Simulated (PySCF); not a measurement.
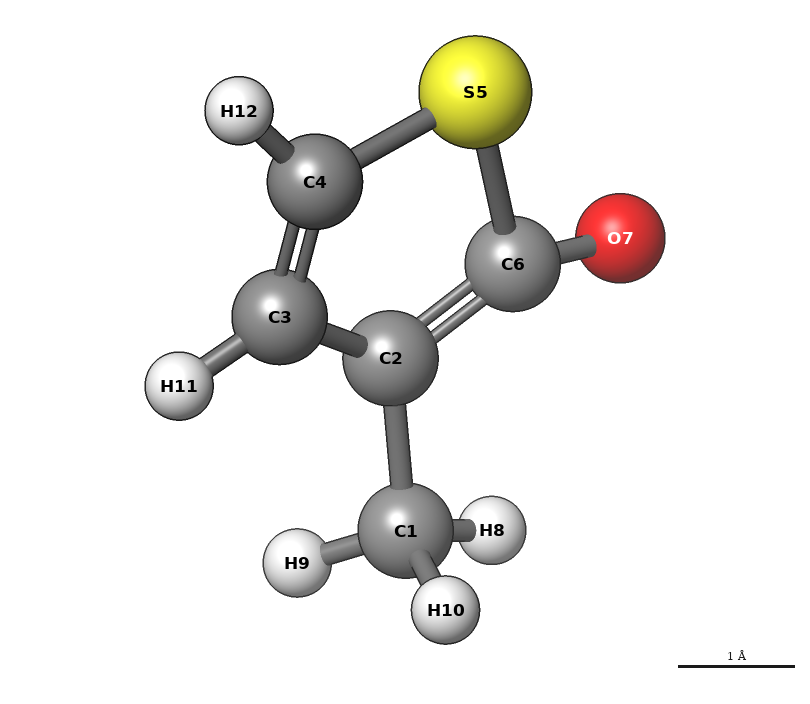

The atoms are numbered. Charge −1, singlet. Geometry: a distorted geometry made from a computed GFN2-xTB structure, not a minimum.

Give the bond lengths.

```json
{"bond": "C1–C2", "length (Å)": "1.573", "order": "single"}
{"bond": "C1–H8", "length (Å)": "1.037", "order": "single"}
{"bond": "C1–H9", "length (Å)": "1.081", "order": "single"}
{"bond": "C1–H10", "length (Å)": "1.146", "order": "single"}
{"bond": "C2–C3", "length (Å)": "1.437", "order": "aromatic"}
{"bond": "C2–C6", "length (Å)": "1.351", "order": "aromatic"}
{"bond": "C3–C4", "length (Å)": "1.341", "order": "aromatic"}
{"bond": "C3–H11", "length (Å)": "1.069", "order": "single"}
{"bond": "C4–S5", "length (Å)": "1.703", "order": "aromatic"}
{"bond": "C4–H12", "length (Å)": "1.052", "order": "single"}
{"bond": "S5–C6", "length (Å)": "1.927", "order": "aromatic"}
{"bond": "C6–O7", "length (Å)": "1.289", "order": "single"}
```

Cost: the PBE0/pcSseg-1 NMR shielding run behind this (12 atoms in its input) needed 16 s (wall time) on one thread (processor not recorded).
